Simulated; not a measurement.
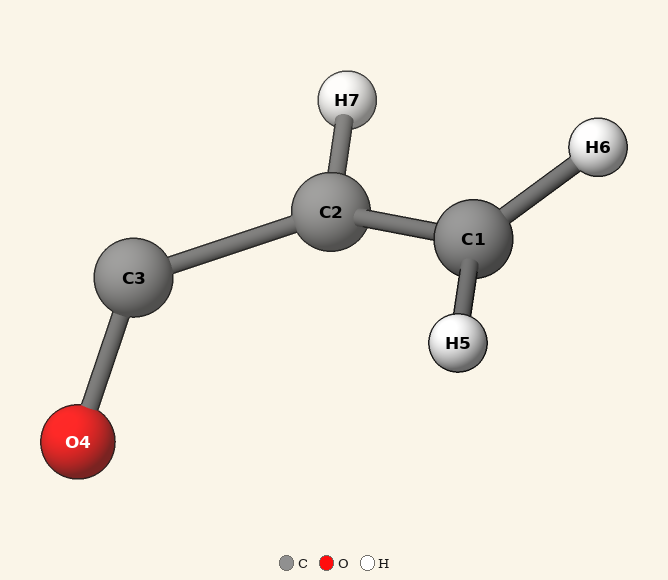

Numbered structure. The species has charge −1 and is a spin singlet. The computed structure is the end point of a PBE0-D4/def2-TZVPD optimisation. No frequency run is at hand to confirm it as a minimum.

Which atoms are bonded, and how long are the bonds?

```
 bond  length (Å)
C1–C2       1.358
C1–H5       1.087
C1–H6       1.087
C2–C3       1.466
C2–H7       1.093
C3–O4       1.226
```

Time and hardware: the PBE0-D4/def2-TZVPD run behind this (7 atoms in its input) took 25 s of wall time on 2 threads of Arm Neoverse V1. The host was shared, so the time is rough. The program was a development build.
